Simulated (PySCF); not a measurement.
## Electronic structure of IO (charge +1, triplet) in real space

```json
{"atom": "I", "x (Å)": "0.0000", "y (Å)": "0.0000", "z (Å)": "-0.2057"}
{"atom": "O", "x (Å)": "0.0000", "y (Å)": "0.0000", "z (Å)": "1.6323"}
```

Core potentials replace the inner electrons of I.

Method: PBE0/aug-cc-pVDZ(-PP), non-relativistic Hamiltonian with scalar-relativistic core potentials where named, at a bond length of 1.838 Å (PySCF 2.14.0).

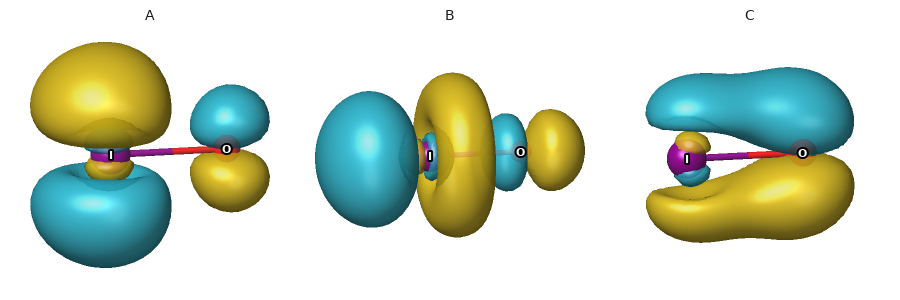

Figure 1. Three frontier α-spin orbitals, each drawn at the value that holds 80 % of its norm (yellow and cyan are the two phases), in no order; of a degenerate pair one member is drawn.

Label each orbital by symmetry, say whether it is occupied, and order them by energy.

Answer. Orbital C: π, occupied in this spin, −20.04 eV; mainly on O (80 %).
Orbital A: π, occupied in this spin, −16.21 eV; mainly on I (80 %).
Orbital B: σ, empty in this spin, −9.76 eV; mainly on I (85 %).

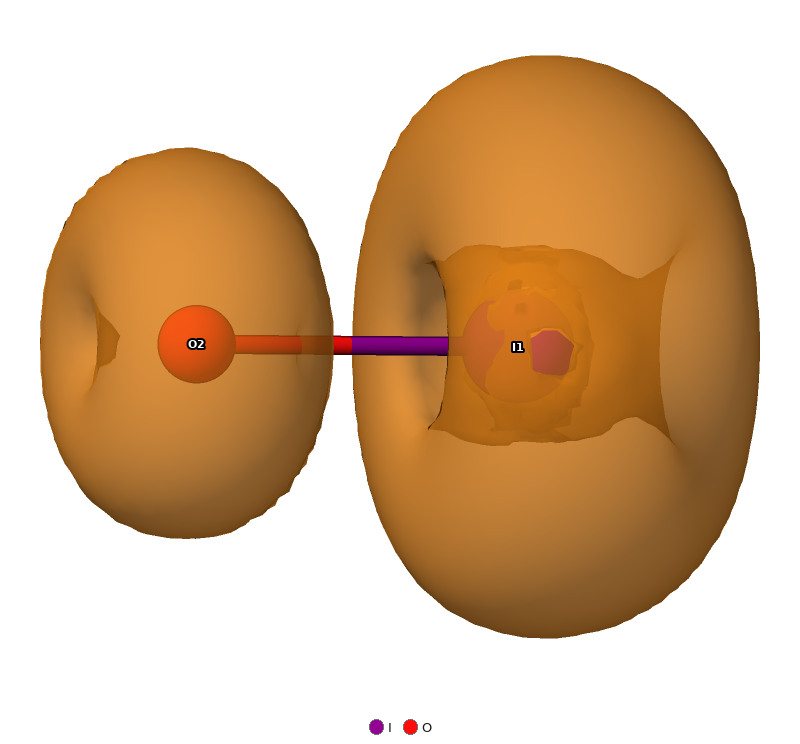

Figure 2. Isosurfaces of the spin density (α minus β) at +0.03 (orange) and −0.03 e/Å³ (purple), seen from one side.

Where is the unpaired spin?

Answer. The unpaired spin (2 electrons) lies mostly on I1 (about 1.0) and O2 (about 1.0), in electrons by Hirshfeld's partition. Only one sign reaches the isovalue.

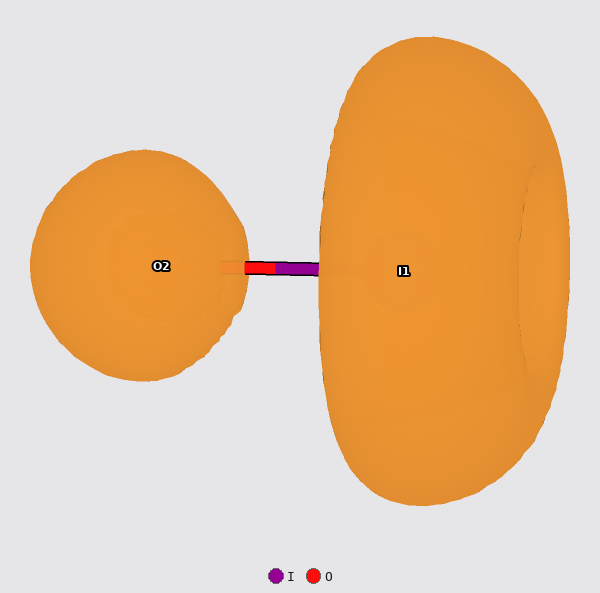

Figure 3. Isosurface of the ELF at 0.75 (orange), seen from one side. Only the valence region is drawn (cores and ρ < 0.01 e/Å³ removed).

Identify the bonds, lone pairs and shells in this picture.

Answer. The ELF exceeds this value in one ring or bowl of non-bonding electrons around I and one region wrapped around O (its lone pairs, merged into a ring or cap). Along the contacts the grid gives the following. I–O (1.84 Å): the ELF peaks at about 0.80 in the valence shell of O, 0.6 Å from its nucleus, and drops to about 0.15 between the two atoms.
